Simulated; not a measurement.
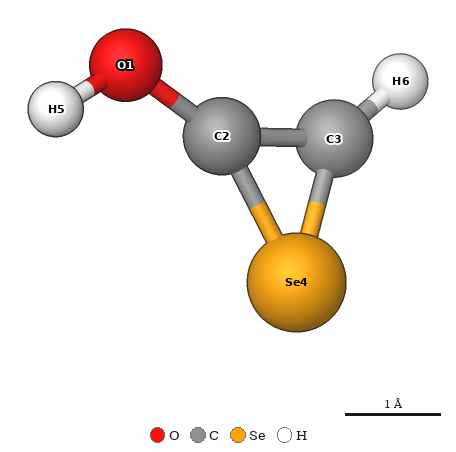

This is the input geometry for a relaxation of C2H2OSe (coarse preliminary run). A ball-and-stick model, seen at a tilt.

The start comes from a force field.

The calculation used an electronic-structure code, RKS PBE-D4/def2-SVP.

The input:
```yaml
crystal:
  periodic: [false, false, false]
  atoms:
    - {symbol: O, position_ang: [0.044900, 1.323100, -0.767800]}
    - {symbol: C, position_ang: [-0.107000, 0.145300, -0.125800]}
    - {symbol: C, position_ang: [0.525500, -0.860300, 0.669100]}
    - {symbol: Se, position_ang: [-1.084900, -1.247300, 0.289800]}
    - {symbol: H, position_ang: [-0.799700, 1.735300, -1.294300]}
    - {symbol: H, position_ang: [1.463300, -1.160100, 1.182900]}
basis:
  gaussian: {orbitals: def2-SVP}
hamiltonian: {xc: pbe, dispersion: d4}
relax: {f_tol: 0.03, max_steps: 200}
```

Launched with:
```bash
dft run in.yaml --threads 2 --pin off --events-out ev --progress --plain --max-ram 4352MiB
```

> What does the optimiser find from here?

Se4 moves most after the best rigid fit: 0.25 Å. Largest moves by element: Se 0.25 Å, H 0.25 Å, C 0.18 Å, O 0.04 Å. Among the contacts that change: C3–Se4 1.699 → 2.055 Å, C2–Se4 1.752 → 1.965 Å, C2–C3 1.429 → 1.299 Å, O1–H5 1.077 → 0.977 Å. Among the angles between lasting bonds that change: C3–C2–Se4 63.6° → 74.9°, C2–Se4–C3 48.9° → 37.6°, O1–C2–Se4 150.4° → 139.4°. Over 7 geometry steps the energy falls by 2.443 eV. The largest force component goes from 12 to 0.012 eV/Å.

History of the run:

```tsv
step	E − E(0), eV	largest force component, eV/Å
0	0.0000	11.6941
1	-1.9122	4.6990
2	-2.3640	1.3746
3	-2.4223	0.4317
4	-2.4352	0.1515
5	-2.4426	0.1252
6	-2.4434	0.0458
7	-2.4435	0.0119
```

The structure at the end:

```xyz
6

O     0.0793    1.3301   -0.7466
C    -0.0100    0.1670   -0.1155
C     0.6145   -0.7081    0.6140
Se   -1.3244   -1.2564    0.2117
H    -0.7795    1.5225   -1.1704
H     1.4623   -1.1191    1.1608
```

After the run, drawn alike:

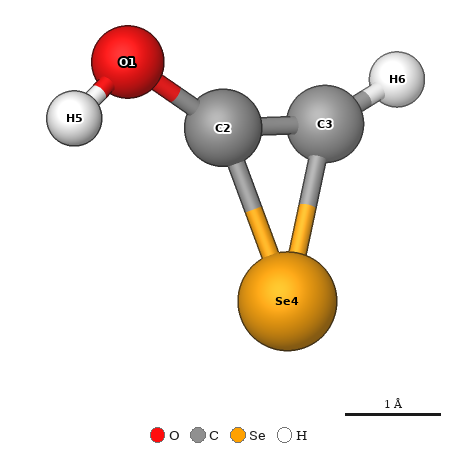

The run behind this (6 atoms in its input) took 9.5 s (wall time) on 2 threads of Arm Neoverse V2. The host was shared, so the time is rough. The program was a development build.
